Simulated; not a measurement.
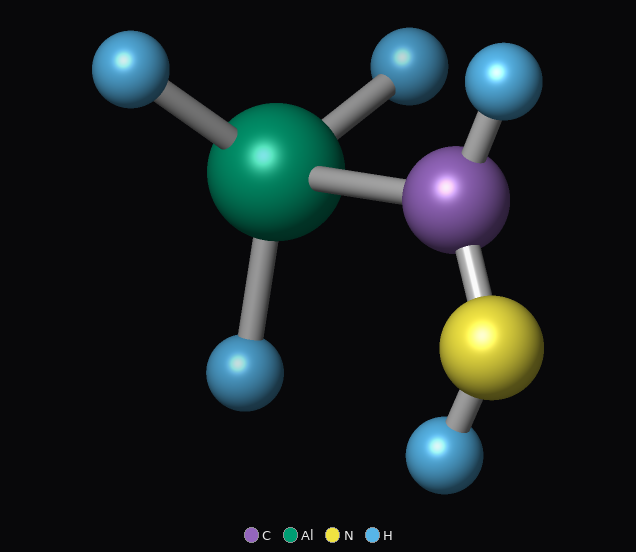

State: neutral, doublet. The computed structure is the end point of a PBE0-D4/def2-TZVP optimisation. No frequency run is at hand to confirm it as a minimum. Method: UKS PBE0-D4/def2-TZVPP.

Give the dispersion correction at this level.

−9.5 kJ/mol.

Estimate the ⟨S²⟩ of the determinant.

0.754.

Give the HOMO energy (Kohn–Sham orbital) at this level.

−7.59 eV.

A run of the PBE0-D4/def2-TZVPP calculation behind this (8 atoms in its input) took 13 s of wall time on 2 threads of AMD EPYC 7571. The host was shared, so the time is rough. The program was a development build.
